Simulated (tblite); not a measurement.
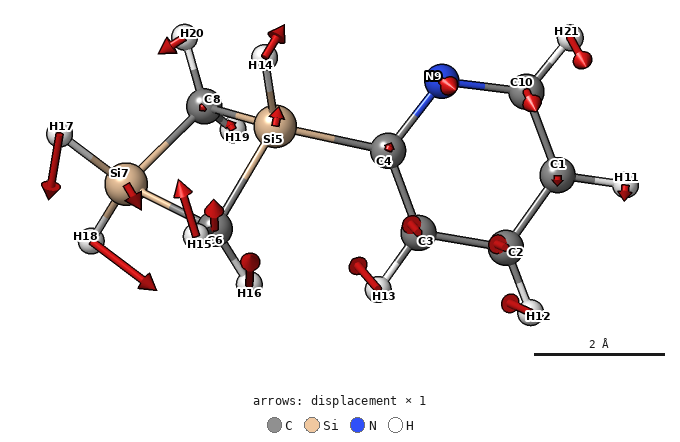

This is a relaxation of C7H11NSi2. The starting structure is drawn; red arrows show the displacements, at their true length. The two geometries are superimposed by the best rigid fit.

The picture is a ball-and-stick view, seen face on.

Computed with GFN2-xTB geometry optimisation, gas phase in tblite. 

Atoms of which element are displaced furthest, and by how much?

Hydrogen: up to 1.30 Å, against 0.64 Å for carbon.

What did the optimiser do to the structure, and how much energy did it gain?

The energy falls by 15.9 kcal/mol in 180 geometry steps. The largest move after the best rigid fit is that of H18, 1.30 Å. Largest moves by element: H 1.30 Å, C 0.64 Å, N 0.54 Å, Si 0.48 Å. Among the contacts that change: C6–Si7 1.873 → 1.918 Å, C4–Si5 1.844 → 1.889 Å, N9–C10 1.357 → 1.320 Å, Si5–C8 1.892 → 1.925 Å. Bond angles that change, for instance: H19–C8–H20 116.2° → 106.5°, H15–C6–H16 114.3° → 106.4°, N9–C10–H21 122.7° → 115.5°. Among other motions, torsion angles change about C4–Si5 by about 40°. Cost: 1.8 s on 1 thread of Arm Neoverse V2 (shared host).
